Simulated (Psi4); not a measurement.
**Excited-state calculation of BHF2**

- system: BHF2
- method: TDDFT (wB97X)/aug-cc-pVDZ, RKS (Psi4 1.11)

The geometry comes from this level: PBE0-D4/def2-TZVP.

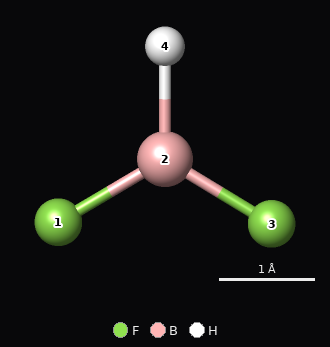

Figure 1. The structure as given in the input (ball-and-stick view, seen on its broad side; atoms are numbered from 1 in the order of the input). Bond lengths as drawn: B–F 1.31 Å and B–H 1.19 Å.

The input (calc.in):
```python
memory 1.6 GB

molecule geom {
  F      2.18131087     0.86341587    -0.68389188
  B     -0.00359048    -0.05858151     0.04762110
  F     -2.07000600     0.99909820    -0.82940080
  H     -0.10771439    -1.80393256     1.46567158
  units bohr
  symmetry c1
}

set {
  basis                aug-cc-pVDZ
  puream               true
  scf_type             pk
  dft_radial_points    99
  dft_spherical_points 590
  d_convergence        0.0001
  e_convergence        0.0001
  save_jk              true
}

from psi4.driver.procrouting.response.scf_response import tdscf_excitations
energy_value, wavefunction = energy('wb97x', return_wfn=True)
states = tdscf_excitations(wavefunction, states=4, tda=False)
print_variables()
```

Machine: 1 thread of Intel Xeon @ 2.90GHz (Ice Lake), 64 GiB of memory available, shared host.

Launched with:
```bash
psi4 calc.in calc.out -n 1
```

What the program printed:
```
Psi4 1.11 release

   => Loading Basis Set <=

    Name: AUG-CC-PVDZ
    Role: ORBITAL
    Keyword: BASIS

         ---------------------------------------------------------
                                   SCF
                              RKS Reference
                        1 Threads,   1525 MiB Core
         ---------------------------------------------------------

  ==> Geometry <==

    Molecular point group: c1
    Full point group: C1

    Geometry (in Bohr), charge = 0, multiplicity = 1:

       Center              X                  Y                   Z               Mass
    ------------   -----------------  -----------------  -----------------  -----------------
         F            2.141991252829     0.205163286096    -0.149066380260    18.998403162730
         B           -0.042910097171    -0.716834093904     0.582446599740    11.009305360000
         F           -2.109325617171     0.340845616096    -0.294575300260    18.998403162730
         H           -0.147034007171    -2.462185143904     2.000497079740     1.007825032230

  Running in c1 symmetry.

  Rotational constants: A =      2.47849  B =      0.34987  C =      0.30659 [cm^-1]
  Rotational constants: A =  74303.28517  B =  10488.92028  C =   9191.42545 [MHz]
  Nuclear repulsion =   61.888554693034997

  Charge       = 0
  Multiplicity = 1
  Electrons    = 24
  Nalpha       = 12
  Nbeta        = 12

  ==> Algorithm <==

  SCF Algorithm Type is PK.
  DIIS enabled.
  MOM disabled.
  Fractional occupation disabled.
  Guess Type is SAD.
  Energy threshold   = 1.00e-04
  Density threshold  = 1.00e-04
  Integral threshold = 1.00e-12

  ==> Primary Basis <==

  Basis Set: AUG-CC-PVDZ
    Blend: AUG-CC-PVDZ
    Number of shells: 32
    Number of basis functions: 78
    Number of Cartesian functions: 84
    Spherical Harmonics?: true
    Max angular momentum: 2

  ==> DFT Potential <==

   => LibXC <=

    Version 7.1.2

   => Composite Functional: WB97X <=

    wB97X Hyb-GGA Exchange-Correlation Functional

    Deriv               =              1
    GGA                 =           TRUE
    Meta                =          FALSE

    Exchange Hybrid     =           TRUE
    MP2 Hybrid          =          FALSE

   => Exchange-Correlation Functionals <=

    1.0000   wB97X range-separated functional

   => Exact (HF) Exchange <=

    0.8423            HF,LR [omega = 0.3000]
    0.1577               HF

   => LibXC Density Thresholds  <==

    XC_HYB_GGA_XC_WB97X:  1.00E-14

   => Molecular Quadrature <=

    Radial Scheme          =       TREUTLER
    Pruning Scheme         =           NONE
    Nuclear Scheme         =       TREUTLER

    Blocking Scheme        =         OCTREE
    BS radius alpha        =              1
    Pruning alpha          =              1
    Radial Points          =             99
    Spherical Points       =            590
    Total Points           =         228047
    Total Blocks           =           1719
    Max Points             =            256
    Max Functions          =             78
    Weights Tolerance      =       1.00E-15

  ==> Integral Setup <==

  Using in-core PK algorithm.
   Calculation information:
      Number of atoms:                   4
      Number of AO shells:              32
      Number of primitives:             82
      Number of atomic orbitals:        84
      Number of basis functions:        78

      Integral cutoff                 1.00e-12
      Number of threads:                 1

  Performing in-core PK
  Using 14243463 doubles for integral storage.
  We computed 139603 shell quartets total.
  Whereas there are 139656 unique shell quartets.

  Computing range-separated integrals for PK
  We computed 139603 wK shell quartets total.
  Whereas there are 139656 wK unique shell quartets.

  ==> DiskJK: Disk-Based J/K Matrices <==

    J tasked:                  Yes
    K tasked:                  Yes
    wK tasked:                 Yes
    Omega:               3.000E-01
    Memory [MiB]:              647
    Schwarz Cutoff:          1E-12

  Cached 100.0% of DFT collocation blocks in 0.485 [GiB].

  Minimum eigenvalue in the overlap matrix is 3.9046479159E-04.
  Reciprocal condition number of the overlap matrix is 6.1726132276E-05.
    Using symmetric orthogonalization.

  ==> Pre-Iterations <==

  SCF Guess: Superposition of Atomic Densities via on-the-fly atomic UHF (no occupation information).

   -------------------------
    Irrep   Nso     Nmo
   -------------------------
     A         78      78
   -------------------------
    Total      78      78
   -------------------------

  ==> Iterations <==

                        Total Energy        Delta E     RMS |[F,P]|

   @RKS iter SAD:  -224.46995529909992   -2.24470e+02   0.00000e+00
   @RKS iter   1:  -225.15544482860722   -6.85490e-01   5.70185e-03 DIIS/ADIIS
   @RKS iter   2:  -225.15304439090562    2.40044e-03   6.00228e-03 DIIS/ADIIS
   @RKS iter   3:  -225.21638921839076   -6.33448e-02   1.50317e-04 DIIS/ADIIS
   @RKS iter   4:  -225.21649325929911   -1.04041e-04   4.15141e-05 DIIS
   @RKS iter   5:  -225.21649975832577   -6.49903e-06   6.61977e-06 DIIS
  Energy and wave function converged.

  ==> Post-Iterations <==

   Electrons on quadrature grid:
      Ntotal   =   24.0000003248 ; deviation = 3.248e-07

    Orbital Energies [Eh]
    ---------------------

    Doubly Occupied:

       1A    -24.794650     2A    -24.794598     3A     -6.972623
       4A     -1.384872     5A     -1.354725     6A     -0.717116
       7A     -0.662819     8A     -0.643031     9A     -0.619799
      10A     -0.562849    11A     -0.547109    12A     -0.494280

    Virtual:

      13A      0.051100    14A      0.061219    15A      0.064431
      16A      0.067733    17A      0.099336    18A      0.109893
      19A      0.217585    20A      0.220955    21A      0.232820
      22A      0.256454    23A      0.277197    24A      0.279650
      25A      0.284764    26A      0.298305    27A      0.309443
      28A      0.336918    29A      0.375520    30A      0.375786
      31A      0.415214    32A      0.451576    33A      0.480371
      34A      0.498035    35A      0.513108    36A      0.528954
      37A      0.555165    38A      0.605871    39A      0.686578
      40A      0.687411    41A      0.900279    42A      0.925497
      43A      1.022735    44A      1.022862    45A      1.118123
      46A      1.183956    47A      1.311803    48A      1.345890
      49A      1.361214    50A      1.415286    51A      1.418030
      52A      1.427142    53A      1.489606    54A      1.493733
      55A      1.549599    56A      1.553800    57A      1.648878
      58A      1.715139    59A      1.757071    60A      1.816463
      61A      1.988431    62A      2.077853    63A      2.099728
      64A      2.241260    65A      2.344908    66A      2.772422
      67A      3.000655    68A      3.737239    69A      4.538739
      70A      4.539715    71A      4.550462    72A      4.552863
      73A      4.608820    74A      4.621696    75A      4.650413
      76A      4.706497    77A      4.739290    78A      4.796265

    Final Occupation by Irrep:
              A
    DOCC [    12 ]
    NA   [    12 ]
    NB   [    12 ]

  @RKS Final Energy:  -225.21649975832577

   => Energetics <=

    Nuclear Repulsion Energy =             61.8885546930349975
    One-Electron Energy =                -434.8570071359654321
    Two-Electron Energy =                 166.0055058404168165
    DFT Exchange-Correlation Energy =     -18.2535531558121811
    Empirical Dispersion Energy =           0.0000000000000000
    VV10 Nonlocal Energy =                  0.0000000000000000
    Total Energy =                       -225.2164997583257673

Computation Completed

Properties will be evaluated at   0.000000,   0.000000,   0.000000 [a0]

Properties computed using the SCF density matrix

 Multipole Moments:

 ------------------------------------------------------------------------------------
     Multipole            Electronic (a.u.)      Nuclear  (a.u.)        Total (a.u.)
 ------------------------------------------------------------------------------------

 L = 1.  Multiply by 2.5417464519 to convert [e a0] to [Debye]
 Dipole X            :          0.0502733           -0.0675938           -0.0173205
 Dipole Y            :          0.8459712           -1.1322755           -0.2863043
 Dipole Z            :         -0.6873140            0.9199550            0.2326409
 Magnitude           :                                                    0.3693128

 ------------------------------------------------------------------------------------

	total time  =          6 seconds =       0.10 minutes

******************************************************************************************
**********                               WARNING                                **********
**********       The names of excited state variables changed between 1.5       **********
**********     and 1.6. For a quick solution, remove the symmetry specifier     **********
**********   from the variable name. For full details, see 'Notes on Psivars'   **********
**********                        in the documentation.                         **********
******************************************************************************************

         ---------------------------------------------------------
                         TDSCF excitation energies
         ---------------------------------------------------------

  ==> Options <==

     Residual threshold  : 1.0000e-04
     Initial guess       : denominators
     Reference           : RHF
     Solver type         : RPA (Hamiltonian)

  ==> Requested Excitations <==

      4 singlet states with A symmetry

  ==> Seeking the lowest 4 singlet states with A symmetry

                        Generalized Hamiltonian Solver

  ==> Options <==

    Max number of iterations        = 60
    Eigenvector tolerance           = 1.0000e-04
    Max number of expansion vectors = 800

  => Iterations <=
                              Max[D[value]]     Max[|R|]   # vectors
  HamiltonianSolver iter   1:   4.20088e-01  1.58778e-01     16
  HamiltonianSolver iter   2:   1.19064e-02  4.66873e-02     24
  HamiltonianSolver iter   3:   6.11140e-04  1.76872e-02     32
  HamiltonianSolver iter   4:   6.58512e-05  7.52169e-03     40
  HamiltonianSolver iter   5:   1.30798e-05  2.02226e-03     48
  HamiltonianSolver iter   6:   9.27639e-07  5.35215e-04     56
  HamiltonianSolver iter   7:   4.53311e-08  1.20006e-04     62
  HamiltonianSolver iter   8:   1.70014e-09  8.56945e-05     64      Converged

******************************************************************************************
**********                               WARNING                                **********
**********  Length-gauge rotatory strengths are **NOT** gauge-origin invariant  **********
******************************************************************************************

                                    Excitation Energy         Total Energy        Oscillator Strength             Rotatory Strength
     #   Sym: GS->ES (Trans)        au              eV              au          au (length)    au (velocity)    au (length)    au (velocity)
    ---- -------------------- --------------- --------------- --------------- --------------- --------------- --------------- ---------------
     1        A->A (1 A)       0.32150         8.74847        -224.89500       0.0530          0.0544          0.0000          0.0000
     2        A->A (1 A)       0.36888         10.03772       -224.84762       0.0000          0.0000          0.0000          0.0000
     3        A->A (1 A)       0.39709         10.80533       -224.81941       0.0082          0.0077         -0.0000         -0.0000
     4        A->A (1 A)       0.40753         11.08948       -224.80897       0.2161          0.2200          0.0000          0.0000

Contributing excitations and de-excitations
Only contributions with abs(coeff) > 1.00e-01 will be printed:

Excited State    1 (1 A):   0.32150 au   141.72 nm f = 0.0530
  Sums of squares: Xssq =  1.001732e+00; Yssq =  1.731700e-03; Xssq - Yssq =  1.000000e+00
     12a  ->  13a     0.752402 (56.611%)
     12a  ->  17a     0.651360 (42.427%)

Excited State    2 (1 A):   0.36888 au   123.52 nm f = 0.0000
  Sums of squares: Xssq =  1.000144e+00; Yssq =  1.442149e-04; Xssq - Yssq =  1.000000e+00
     11a  ->  13a     0.732987 (53.727%)
     11a  ->  17a     0.668807 (44.730%)

Excited State    3 (1 A):   0.39709 au   114.74 nm f = 0.0082
  Sums of squares: Xssq =  1.000543e+00; Yssq =  5.433442e-04; Xssq - Yssq =  1.000000e+00
     11a  ->  16a     0.126178 ( 1.592%)
     12a  ->  14a    -0.535980 (28.727%)
     12a  ->  15a    -0.773820 (59.880%)
     12a  ->  18a    -0.232626 ( 5.412%)
     12a  ->  22a    -0.118142 ( 1.396%)
     12a  ->  27a     0.103778 ( 1.077%)

Excited State    4 (1 A):   0.40753 au   111.80 nm f = 0.2161
  Sums of squares: Xssq =  1.000592e+00; Yssq =  5.921712e-04; Xssq - Yssq =  1.000000e+00
     12a  ->  14a    -0.574782 (33.037%)
     12a  ->  15a     0.555306 (30.837%)
     12a  ->  18a    -0.526369 (27.706%)
     12a  ->  20a    -0.217960 ( 4.751%)
     12a  ->  22a     0.106017 ( 1.124%)

******************************************************************************************
**********                               WARNING                                **********
**********       The names of excited state variables changed between 1.5       **********
**********     and 1.6. For a quick solution, remove the symmetry specifier     **********
**********   from the variable name. For full details, see 'Notes on Psivars'   **********
**********                        in the documentation.                         **********
******************************************************************************************

  Variable Map:
  ----------------------------------------------------------------------------
  "CURRENT ENERGY"              =>    -225.216499758326
  "CURRENT REFERENCE ENERGY"    =>    -225.216499758326
  "DD SOLVATION ENERGY"         =>       0.000000000000
  "DFT FUNCTIONAL TOTAL ENERGY" =>    -225.216499758326
  "DFT TOTAL ENERGY"            =>    -225.216499758326
  "DFT VV10 ENERGY"             =>       0.000000000000
  "DFT XC ENERGY"               =>     -18.253553155812
  "GRID ELECTRONS ALPHA"        =>      12.000000162395
  "GRID ELECTRONS BETA"         =>      12.000000162395
  "GRID ELECTRONS TOTAL"        =>      24.000000324789
  "NUCLEAR REPULSION ENERGY"    =>      61.888554693035
  "ONE-ELECTRON ENERGY"         =>    -434.857007135965
  "PCM POLARIZATION ENERGY"     =>       0.000000000000
  "PE ENERGY"                   =>       0.000000000000
  "SCF ITERATION ENERGY"        =>    -225.216499758326
  "SCF ITERATIONS"              =>       5.000000000000
  "SCF TOTAL ENERGY"            =>    -225.216499758326
  "TWO-ELECTRON ENERGY"         =>     166.005505840417
  "XC GRID RADIAL POINTS"       =>      99.000000000000
  "XC GRID SPHERICAL POINTS"    =>     590.000000000000
  "XC GRID TOTAL POINTS"        =>  228047.000000000000

  Array Variable Map:
  ----------------------------------------------------------------------------
  "CURRENT DIPOLE"              =>      -0.017320462290 ... 0.232640905272 1 by 3
  "SCF DIPOLE"                  =>      -0.017320462290 ... 0.232640905272 1 by 3
  "SCF TOTAL ENERGIES"          =>    -224.469955299100 ... -225.216499758326 1 by 6

    Psi4 run time: 0:00:40.16
```

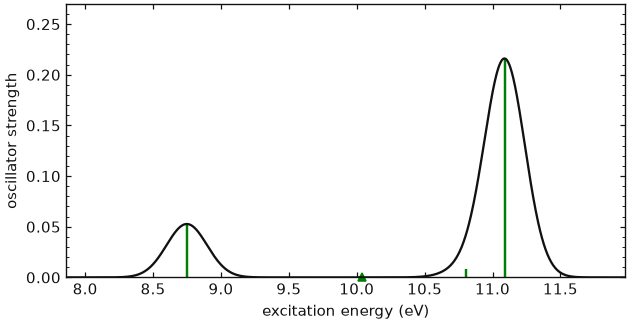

Figure 2. Computed excitations as sticks (degenerate states added up, dark ones marked on the axis), with a Gaussian envelope of 0.35 eV full width at half maximum, scaled to the tallest. Of the 4 states the lowest lies at 8.75 eV (f = 0.053); the strongest line is at 11.09 eV, or 112 nm (f = 0.216).

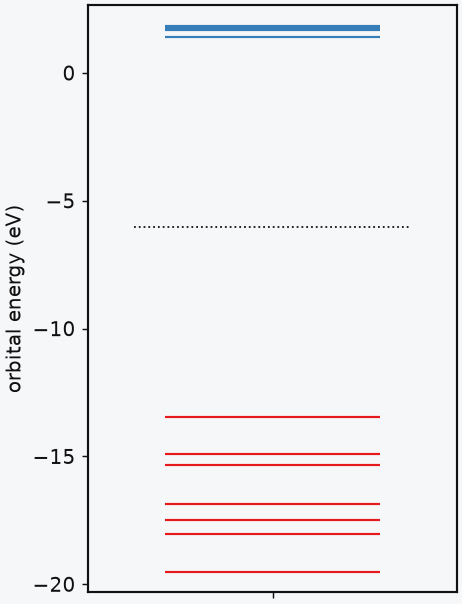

Figure 3. Orbital energies near the frontier; the dotted line parts filled from empty levels, and levels within 0.02 eV of each other stand side by side. Highest filled −13.45 eV, lowest empty 1.39 eV, 14.84 eV apart.

Key numbers:

| quantity | value |
| --- | --- |
| outcome | converged |
| total energy | −225.216500 hartree |
| basis functions | 78 |
| HOMO | −13.45 eV |
| LUMO | 1.39 eV |
| dipole moment | 0.94 D |
| lowest excitation | 8.75 eV |
| wall time | 42 s |
| peak memory | 0.84 GiB |
